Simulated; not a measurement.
# Where in k electrons pass: Σ3(111) grain boundary in fcc Ir with Bi (substitutional)

Electrons pass Σ3(111) grain boundary in fcc Ir with Bi (substitutional) along the stacking direction (PBE). Each point is one wave vector in the plane, which is kept on the way through; one spin is counted, at the Fermi level. The mesh has 26 × 26 points. Spin–orbit coupling is left out, which changes the bands of Bi strongly. The cell repeats in the plane, so there is one such atom to every 13 Å².

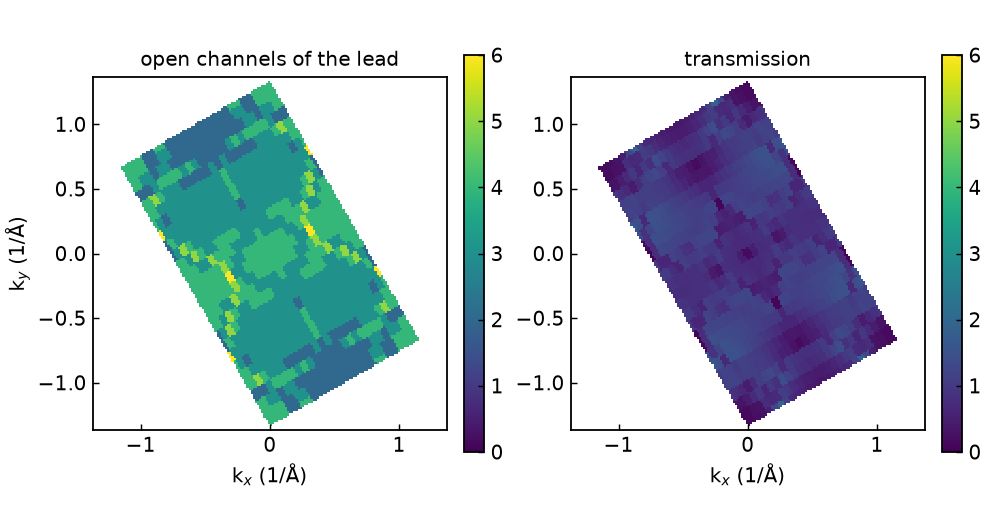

Averaged over the zone the lead offers 3.17 channels a cell and 0.90 passes, 28 %.

Unless a measurement is named, the values are calculated.

The run (SCF and transmission, PBE, BiIr37, 38 atoms, k-mesh 11×11×1, cutoff 420 eV) took 23 min on 4 threads of Arm Neoverse V1, shared host.
